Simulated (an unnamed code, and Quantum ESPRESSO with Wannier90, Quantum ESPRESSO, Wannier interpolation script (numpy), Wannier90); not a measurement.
# free-standing triangular Co monolayer, spacing 2.375 A: Hall conductivities by two programs

Aim: run one cell of free-standing triangular Co monolayer, spacing 2.375 A through two programs and see how far the Hall conductivities agree.

Program: unnamed code, and Quantum ESPRESSO with Wannier90. Level of theory: PBE, plane waves, spinors with spin–orbit coupling; Wannier interpolation. Results are calculated unless marked as measured.

**1. Set-up**

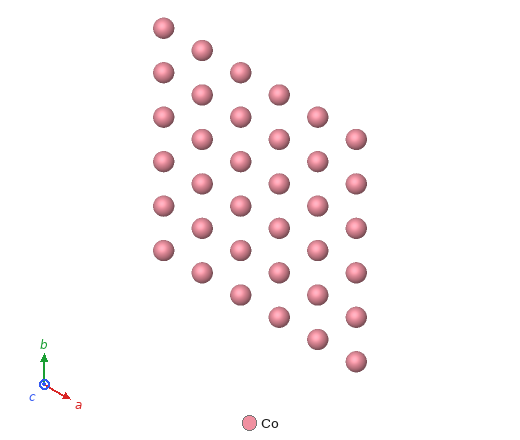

The starting structure, seen from above (cobalt pink). 5×5×1 cells are drawn. Some periodic images of atoms are drawn too.

The cell holds 1 atom: 1 Co. Cell: a = 2.375 Å, b = 2.375 Å, c = 14.000 Å, α = 90.0°, β = 90.0°, γ = 120.0°. model lattice. Vacuum lies along c.

As a file:

```cif
data_structure
_symmetry_space_group_name_H-M 'P 1'
_symmetry_Int_Tables_number 1
_cell_length_a 2.3750
_cell_length_b 2.3750
_cell_length_c 14.0000
_cell_angle_alpha 90.000
_cell_angle_beta 90.000
_cell_angle_gamma 120.000
_cell_volume 68.39
loop_
_atom_site_label
_atom_site_type_symbol
_atom_site_fract_x
_atom_site_fract_y
_atom_site_fract_z
_atom_site_occupancy
Co1 Co 0.00000 0.00000 0.50000 1
```

 

**2. SCF on spinors, the unnamed code**

Without spin–orbit coupling the anomalous Hall conductivity of a collinear magnet vanishes, so the run uses two-component states. It also sets the energy scale for the windows of the Wannier step. With the coupling on, the direction of the moments lowers the symmetry and decides which components may be finite. A path through the zone is solved too, as a test for the model.

Starting order: parallel moments, majority spin along (0.00, 0.00, 1.00).

input.yaml reads:

```yaml
crystal:
  lattice:
    - [2.375, 0.0, 0.0]
    - [-1.1875, 2.05681, 0.0]
    - [0.0, 0.0, 14.0]
  atoms:
    - { symbol: Co, position: [0.0, 0.0, 0.5], spin: 2.0, spin_axis: [0.0, 0.0, 1.0] }
kpoints:
  mp_grid: { grid: [10, 10, 1] }
  band_path:
    path:
      - [0.0, 0.0, 0.0]
      - [0.5000000304, -4.06e-08, 0.0]
      - [0.3333333536, 0.3333332724, 0.0]
      - [0.0, 0.0, 0.0]
    npoints: 15
scf:
  occupations: { method: fermi_dirac, width: 0.05 }
  n_extra_bands: 11
  max_iter: 120
hamiltonian:
  xc: pbe
  pseudopotentials: { kind: nc_fr }
magnetization:
  noncollinear: true
  spin_orbit: true
basis:
  ecutwfc: 1040.0
output:
  write_bands: true
  eigenvalues: true
checkpoint:
  write: ck
```

The run is started by

```bash
> dft run input.yaml --threads 2 --pin off --max-ram 6144MiB --backend cpu --events-out ev --progress --plain --runs-dir out
```

Numbers of over 12 decimals in the logs are rounded to 6 here.

Output:

```text
Warning: basis.ecutwfc = 1040 eV is below the records' recommended 1306.14654 eV, and the density's cutoff is lower with it unless basis.ecutrho_ratio is high enough to keep the records' density cutoff: compare with a run at a higher cutoff
scf.n_extra_bands = 11 over 17 filled bands (N_el = 17.0): the run solves 28 bands
Engine: dft, aarch64-unknown-linux-gnu
Pseudopotentials: kind: nc_fr
[...]
k-point 0: bands = [... 13 lower, -2.5026, -2.3353, -2.3279, -1.9447, -1.8117, -0.9223, -0.8430, -0.2182, ... 7 higher]
  k-point 1: bands = [... 13 lower, -2.8756, -2.4293, -2.2502, -2.0535, -1.6653, -1.4149, -0.2213, -0.1142, ... 7 higher]
  k-point 2: bands = [... 13 lower, -2.8477, -2.5203, -2.3826, -2.0450, -1.8595, -1.1173, -0.3349, 1.3514, ... 7 higher]
  k-point 13: bands = [... 13 lower, -2.9094, -2.3654, -2.3280, -1.7216, -0.7296, 4.7407, 5.2700, 8.2353, ... 7 higher]
[key lines of the parts left out:]
SCF converged after 13 iterations
Magnetization: |M| = 1.7361 μB,  M = (-0.0000, -0.0000, +1.7361) μB
Free energy (F): -4162.295159 eV
Fermi energy:    -1.094349 eV
```

Elapsed: 33 s, on 2 threads of Arm Neoverse V1, shared host; peak memory 0.63 GiB.

Numbers from this step:

```yaml
fermi_energy: -1.094 eV
magnetization: 1.736 μB
```

The run ends ferromagnetic, in the typed pattern.

The cutoff lies under the one recommended for these potentials, to save time; total energies need not be converged at it.

**3. Wannier functions**

Hall sums need up to millions of k-points, far too many to solve directly. Wannier functions carry the Hamiltonian from a coarse mesh to any point. States in the frozen window are kept exactly on the mesh, and the wide outer window gives the s and p orbitals states to project on.

Trial orbitals: Co 4s, Co 4p and Co 3d (18 spinor functions). The windows are counted from the Fermi energy of the run before: outer to 38.0 eV above it, frozen to 3.0 eV.

input.yaml, the sections that differ from step 2:

```yaml
kpoints:
  mp_grid: { grid: [10, 10, 1] }
checkpoint:
  read: ck
  post_process_only: true
output:
  wannier:
    kmesh: [7, 7, 1]
    projections:
      - { species: Co, l: s, shell: 4 }
      - { species: Co, l: p, shell: 4 }
      - { species: Co, l: d, shell: 3 }
    seedname: w
    disentanglement:
      window: [-7.59, 36.91]
      frozen_window: [-7.59, 1.91]
      conv_tol: 1.0e-07
      mix: 1.0
    minimise: true
    conv_tol: 1.0e-05
    max_iter: 1500
    write_tb: true
    ahc: { kmesh: [21, 21, 1], sigma_tolerance_s_per_cm: 25.0 }
# crystal, scf, hamiltonian, magnetization, basis: as in step 2
```

Output:

```text
[...]
Co: the file doesn't list 4p, so it is added from the neutral free atom
[...]
Crystal: 1 atoms, lattice volume = 68.389 Å³
Basis set: ecut = 1040 eV, 5245 PW (Γ)
Bands: 28, of which v1, the nominal top of the filled ones, is band 17 counted from 1 (16 counted from 0)
Symmetry: 12 space group operations + 12 with time reversal
[...]
k-points: 14 of 100 (time reversal used)
[...]
k-point 2: bands = [... 13 lower, -2.8477, -2.5203, -2.3826, -2.0450, -1.8595, -1.1173, -0.3349, 1.3514, ... 7 higher]
  k-point 13: bands = [... 13 lower, -2.9094, -2.3654, -2.3280, -1.7216, -0.7296, 4.7407, 5.2700, 8.2353, ... 7 higher]
Wannier search: line search 1 of at most 1500: gauge-dependent spread (as the search counts it) 7.9514677 Å², largest recent change 2.3e0 Å² and fall left 7.9e-2 Å² against conv_tol 1.0e-5 Å², 0 stops escaped
[key lines of the parts left out:]
Magnetization: |M| = 1.7361 μB,  M = (-0.0000, +0.0000, +1.7361) μB
Free energy (F): -4162.295159 eV
Fermi energy:    -1.094349 eV
```

Run time: 1.9 min. Hardware: 2 threads; peak memory 1.3 GiB.

Read from the output:

```
gauge-invariant spread                         : 12.60 Å²
total spread                                   : 16.45 Å²
line searches of the spread                    : 80
subspace iterations                            : 47
mean miss of frozen states between mesh points : 0.01566 eV
```

The run warns that some states missed the solver's threshold; the test on the path below shows whether that reached the model.

**4. Berry-phase sums**

The Berry curvature peaks sharply where spin–orbit coupling splits states near the Fermi energy, so the sum is repeated on finer meshes, and a temperature smooths the occupation step.

A script picks the subspace from the projections, lowers the spread by a short descent, and takes spin and orbital operators from the orthonormalised projections. Pairs of states closer than 0.02 eV are damped in the spin and orbital sums (the key broadening serves the optics alone). Meshes are rounded to multiples of the Wannier mesh, and the results are averaged over the point group, which imposes its zeros and equalities. The tops of the windows are set anew from the energies on the Wannier mesh. The key l_leaves_out drops the listed p shells from the orbital operator. The cell holds 14.0 Å along the normal, vacuum included. Logs give S/cm of that cell; tables and results give the sheet's conductance, and components with a current or field along the normal have no meaning. The axis is that of the majority spin, which the programs print as a positive magnetization.

berry.in reads:

```
seed = w
model = projections
fermi_energy = -1.09435
temperature = 100
threads = 2
electrons = 9
moments = -0.000 -0.000 1.773
meshes = 77 77 1  168 168 1  252 252 1
reduce_mesh = true
outer_window = -7.59 36.03
frozen_window = -7.59 1.91
subspace_iterations = 15
spread_steps = 150
start = atomic
l_leaves_out = 2  # p shells of the metals
broadening = 0.1
plane = -0.5 -0.5 -0.0  1 0 0  0 1 0
plane_points = 61
node_window = 0.2
node_mesh = 14
tight_binding_limit = true
bands_file = bands.tsv
path = 0 0 0  0.50000003 -4.06e-08 0  0.33333335 0.33333327 0  0 0 0
check_window = 1.5
```

The run is started by

```bash
> python berry.py berry.in
```

Output:

```text
Wannier interpolation of Berry-phase quantities

 bands 94, functions 18, k-points 49 (7 7 1), neighbours 8
 states in the outer window: 60 to 85; frozen: 10 to 14
 subspace: Omega_I = 12.2971 A^2 after 15 iterations; least singular value of the projections 1.13e-11; spread descent 150 steps; share on the trial orbitals 0.9508
 total spread 18.5572 A^2
   n      centre (A)                     spread (A^2)
   1    0.0000    0.0000    7.0000     1.6075
   2   -0.5467    0.9106    7.0000     1.3268
   3    0.0000    0.0000    7.0000     2.0599
   4    0.0000    0.0000    7.0000     2.1338
   5    0.0000    0.0000    7.0000     2.0082
   6    1.0637    0.0148    7.0000     1.3163
[...]
sums are averaged over 24 operations of the point group (12 with time reversal)
 Fermi level of the model for 9 electrons at 100 K: -1.1120 eV (-18 meV from the typed one)

 bands on the path within 1.5 eV of the Fermi level: miss against the run's own, r.m.s. 33.0 meV, largest 215 meV (479 levels)
 model ready after 5 s

 anomalous Hall conductivity at the Fermi level (S/cm)
   mesh            T = 0: yz          zx          xy    |  T: yz          zx          xy       seconds   points summed
   77   77    1          0.0         0.0       -36.3  |         0.0         0.0       -35.7       1.8      5929
  168  168    1          0.0         0.0       -59.0  |         0.0         0.0       -61.3       0.9      2989
  252  252    1          0.0         0.0       -59.5  |         0.0         0.0       -60.9       1.8      6223
 mesh 77 77 1: spin Hall z:xy x:yz y:zx      18.1       0.2       0.6; orbital     428.1    -215.6    -549.8; Nernst   0.000   0.000  -0.042
 mesh 168 168 1: spin Hall z:xy x:yz y:zx       4.1       0.2       0.6; orbital     420.6    -215.4    -575.8; Nernst   0.000   0.000   0.036
 mesh 252 252 1: spin Hall z:xy x:yz y:zx       4.2       0.2       0.6; orbital     421.3    -215.4    -575.2; Nernst   0.000   0.000   0.045
 without the off-diagonal position elements, mesh 168 168 1, at T:         0.0         0.0       -63.7
 largest part removed by the averaging on the shifted mesh 77 77 1 (noise of model and mesh): ahc 0, shc 0, ohc 19

 at the Fermi level, T = 100 K: states below 9.000, density of states 1.589 /eV a cell
 anomalous Nernst conductivity yz zx xy (A/(m K)):     0.000     0.000     0.045
 plasma energies xx yy zz (eV):    4.481    4.481    0.000
 spin moment of the model (muB):    0.000    0.000    1.855
 orbital moment about the atoms (muB):   0.0000   0.0000   0.0753
 spin Hall conductivity ((hbar/e) S/cm); rows current, columns field
   x         0.0        0.0        0.0
             0.0        0.0        0.2
             0.0       -0.6        0.0
   y         0.0        0.0       -0.2
             0.0        0.0        0.0
             0.6        0.0        0.0
   z         0.0        4.2        0.0
            -4.2        0.0        0.0
             0.0        0.0        0.0
 orbital (atom-centred) Hall conductivity ((hbar/e) S/cm); rows current, columns field
   x         0.0        0.0        0.0
             0.0        0.0     -215.4
             0.0      575.2        0.0
   y         0.0        0.0      215.4
             0.0        0.0        0.0
          -575.2        0.0        0.0
   z         0.0      421.3        0.0
          -421.3        0.0        0.0
             0.0        0.0        0.0
[...]
curvature map on 61 x 61 points: largest |Omega| x y z (A^2)        0.0        0.0        9.7

 touching points of neighbouring bands within 0.2 eV: 10 found (0 s; the search isn't exhaustive)
    k (fractional)              lower band  E-EF (eV)  Chern number
   0.4408  -0.2058   0.0000        9       0.128 line or unresolved
  -0.2040   0.4410   0.0000        9       0.129 line or unresolved
  -0.2555   0.3638   0.0000        9      -0.141 line or unresolved
   0.3070   0.1475   0.0000        9       0.197 line or unresolved
   0.3646  -0.2578   0.0000        9      -0.133 line or unresolved
  -0.4039  -0.1315   0.0000        8       0.157 line or unresolved
  -0.1319  -0.4037   0.0000        8       0.155 line or unresolved
   0.2283   0.2122   0.0000        9       0.126 line or unresolved
  -0.1171   0.3622   0.0000        9      -0.156 line or unresolved
   0.3642  -0.1079   0.0000        9      -0.138 line or unresolved

 done after 12 s
```

Elapsed: 12 s, on 2 threads; peak memory 0.31 GiB; 17 s of CPU time.

The model follows the run's bands within 1.5 eV of the Fermi energy to 33 meV r.m.s. and 215 meV at worst, inside the 50 and 400 meV that were set as limits.

On the meshes from coarse to fine the Hall conductance at 100 K reads -0.129, -0.221 and -0.220 e²/h. The last step changes it by under 1 %.

On the meshes from coarse to fine the spin Hall component z:xy at 100 K reads 0.065, 0.015 and 0.015 (hbar/e) e²/h. The value is small.

T = 100 K, mesh [252, 252, 1]. The anomalous Hall conductivity, xy by shift of the Fermi energy, zero at the neutral filling:

| shift of the Fermi energy (eV) | anomalous Hall conductivity, xy (e²/h) |
| --- | --- |
| -1.4 | -0.804 |
| -1.2 | -1.59 |
| -1.0 | -0.99 |
| -0.8 | -2.78 |
| -0.6 | -0.932 |
| -0.4 | -0.436 |
| -0.2 | -0.255 |
| 0.0 | -0.220 |
| 0.2 | -0.051 |
| 0.4 | -0.275 |
| 0.6 | 0.0170 |
| 0.8 | 0.016 |
| 1.0 | 0.871 |
| 1.2 | 0.331 |
| 1.4 | 0.531 |

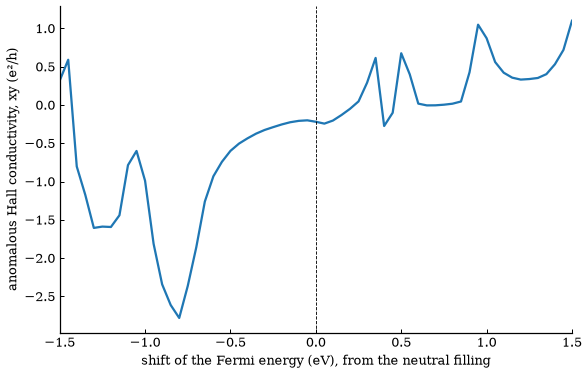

Anomalous Hall conductivity, xy, plotted against shift of the Fermi energy.

T = 100 K, mesh [252, 252, 1]. Table of spin Hall conductivity, z:xy by shift of the Fermi energy, zero at the neutral filling:

| shift of the Fermi energy (eV) | spin Hall conductivity, z:xy ((hbar/e) e²/h) |
| --- | --- |
| -1.50 | 0.542 |
| -1.25 | 0.008 |
| -1.00 | -0.004 |
| -0.75 | 0.116 |
| -0.50 | 0.047 |
| -0.25 | 0.048 |
| 0.00 | 0.0150 |
| 0.25 | 0.144 |
| 0.50 | -0.346 |
| 0.75 | 0.045 |
| 1.00 | 0.442 |
| 1.25 | 0.198 |
| 1.50 | 0.564 |

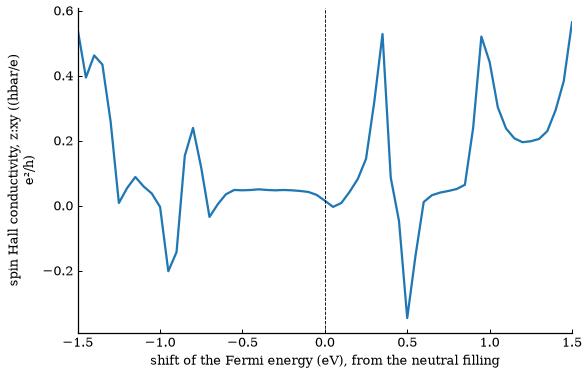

Spin Hall conductivity, z:xy against shift of the Fermi energy.

**5. SCF on spinors, Quantum ESPRESSO**

The second program starts from the same cell and the same pattern of moments (typed as fractions of the valence charge, somewhat larger).

Starting order: parallel moments, majority spin along (0.00, 0.00, 1.00).

scf.in reads:

```
&control
  calculation = 'scf', prefix = 'w', outdir = './tmp', pseudo_dir = './pseudo'
/
&system
  ibrav = 0, nat = 1, ntyp = 1
  ecutwfc = 82
  occupations = 'smearing', smearing = 'fd', degauss = 0.003675
  nbnd = 29
  noncolin = .true., lspinorb = .true.
  starting_magnetization(1) = 0.176, angle1(1) = 0.0000, angle2(1) = 0.0000
/
&electrons
  conv_thr = 1e-09, mixing_beta = 0.4, mixing_mode = 'plain', electron_maxstep = 100
/
CELL_PARAMETERS angstrom
 2.37500000 0.00000000 0.00000000
 -1.18750000 2.05681000 0.00000000
 0.00000000 0.00000000 14.00000000
ATOMIC_SPECIES
 Co 1.0 Co.upf
ATOMIC_POSITIONS crystal
 Co 0.00000000 0.00000000 0.50000000
K_POINTS automatic
 10 10 1 0 0 0
```

The run is started by

```bash
> OMP_NUM_THREADS=1 mpirun -n 2 pw.x -nk 2 -in scf.in > scf.out
```

Output:

```text
[excerpt: banner, timings and solver notes left out]
Program PWSCF v.7.5 starts
     bravais-lattice index     =            0
     lattice parameter (alat)  =       4.4881  a.u.
     unit-cell volume          =     461.5114 (a.u.)^3
     number of atoms/cell      =            1
     number of atomic types    =            1
     number of electrons       =        17.00
     number of Kohn-Sham states=           29
[...]
Called by *egterg:
     Called by h_psi:
     General routines
     Parallel routines
=------------------------------------------------------------------------------=
   JOB DONE.
=------------------------------------------------------------------------------=
=------------------------------------------------------------------------------=
   JOB DONE.
=------------------------------------------------------------------------------=
[key lines of the parts left out:]
total magnetization       =    -0.00    -0.00     1.74 Bohr mag/cell
!    total energy              =    -305.92973553 Ry
the Fermi energy is    -1.0932 ev
convergence has been achieved in  11 iterations
```

This step gave:

```
Fermi energy           : -1.093 eV
magnetization          : 0, 0, 1.74 μB
absolute magnetization : 1.96 μB
```

The run ends ferromagnetic, in the typed pattern.

**6. States on the Wannier mesh**

This interface needs every point of a uniform mesh, without symmetry, and many empty states for the outer window.

nscf.in reads:

```
&control
  calculation = 'nscf', prefix = 'w', outdir = './tmp', pseudo_dir = './pseudo', verbosity = 'low'
/
&system
  ibrav = 0, nat = 1, ntyp = 1
  ecutwfc = 82
  occupations = 'smearing', smearing = 'fd', degauss = 0.003675
  nbnd = 89
  noncolin = .true., lspinorb = .true.
  starting_magnetization(1) = 0.176, angle1(1) = 0.0000, angle2(1) = 0.0000
  nosym = .true., noinv = .true.
/
&electrons
  conv_thr = 1e-09, mixing_beta = 0.4, mixing_mode = 'plain', electron_maxstep = 100, diago_full_acc = .true.
/
CELL_PARAMETERS angstrom
 2.37500000 0.00000000 0.00000000
 -1.18750000 2.05681000 0.00000000
 0.00000000 0.00000000 14.00000000
ATOMIC_SPECIES
 Co 1.0 Co.upf
ATOMIC_POSITIONS crystal
 Co 0.00000000 0.00000000 0.50000000
K_POINTS crystal
49
 0.0000000000 0.0000000000 0.0000000000 0.02040816
 0.0000000000 0.1428571429 0.0000000000 0.02040816
 0.0000000000 0.2857142857 0.0000000000 0.02040816
 ... (the rest of the uniform mesh)
```

The run is started by

```bash
> OMP_NUM_THREADS=1 mpirun -n 2 pw.x -nk 2 -in nscf.in > nscf.out
```

Output:

```text
[excerpt: banner, timings and solver notes left out]
[banner, memory and clock lines left out]
     bravais-lattice index     =            0
     lattice parameter (alat)  =       4.4881  a.u.
     unit-cell volume          =     461.5114 (a.u.)^3
     number of atoms/cell      =            1
     number of atomic types    =            1
     number of electrons       =        17.00
     number of Kohn-Sham states=           89
     kinetic-energy cutoff     =      82.0000  Ry
     charge density cutoff     =     328.0000  Ry
[...]
27.0884  27.0916  27.3511  27.3614  29.8166  29.8916  29.9886  30.0337
    30.0881  30.1230  30.1461  30.2468  30.5789  30.6032  30.8548  30.8929
    31.3307  31.3610  34.0985  34.1941  34.9209  35.0920  35.4233  35.4368
    35.4807  35.6012  35.8795  35.9043  37.1997  37.2211  37.2506  37.3058
    40.0074
     the Fermi energy is    -1.0201 ev
     (compare with:    -1.0932 eV, computed in scf)
     XML data file, pseudopotentials, collected wavefunctions
```

**7. The interface to Wannier90**

Overlaps between neighbouring points give spreads and the position operator; the spin matrices serve the spin current.

pw2wan.in reads:

```
&inputpp
  outdir = './tmp', prefix = 'w', seedname = 'w'
  write_mmn = .true., write_amn = .true., write_spn = .true., spn_formatted = .true.
/
```

The run is started by

```bash
> OMP_NUM_THREADS=1 mpirun -n 2 pw2wannier90.x -in pw2wan.in > pw2wannier90.out
```

Output:

```text
[excerpt: banner, timings and solver notes left out]
[banner, memory and clock lines left out]
     Reading nscf_save data
     ./tmp/w.save/
     IMPORTANT: XC functional enforced from input :
     Exchange-correlation= PBE
                           (   1   4   3   4   0   0   0)
     Any further DFT definition will be discarded
     Please, verify this is what you really want
     Reading collected, re-writing distributed wavefunctions
      Spin CASE ( non-collinear )
  Wannier mode is: standalone
  -----------------
  *** Reading nnkp
  -----------------
[...]
0.000000    0.000000    2.947368  1  1  1    1.000000
[... cut ...]
  *** Compute  A projections
  Number of local k points =       49
  AMN calculated
  ---------------
  *** Compute  M
  ---------------
  Number of local k points =       49
  MMN calculated
  ------------------
  *** Compute  Spin
  ------------------
  Number of local k points =       49
  SPIN calculated
  *** Orbital terms are not computed
  *** SHC terms are not computed
  ----------------
  *** Write bands
  ----------------
  *** Plot info is not printed
  *** Parity info is not printed
  ------------
  *** Stop pp
  ------------
     Internal routines:
     Internal routines:
```

[end of part 1 of 2]

[Logs and program files are shortened in this print: banners, set-up blocks, solver, clock and traceback lines can be left out without a mark of their own.]

[Logs are printed without paths, hosts, clocks, repeated set-up lines and the standing remarks that a program may print on its own settings, such as how far it seeks lower states.]

[Hosts, paths, dates, database ids (printed as entryN), source tags and the programs' standing remarks are cut or masked in the printed files.]

[Where a cell is said to come from a database of computed structures, the database is the Materials Project.]

[Lattice constants of own cells that a recipe calls measured were typed without a cited source.]
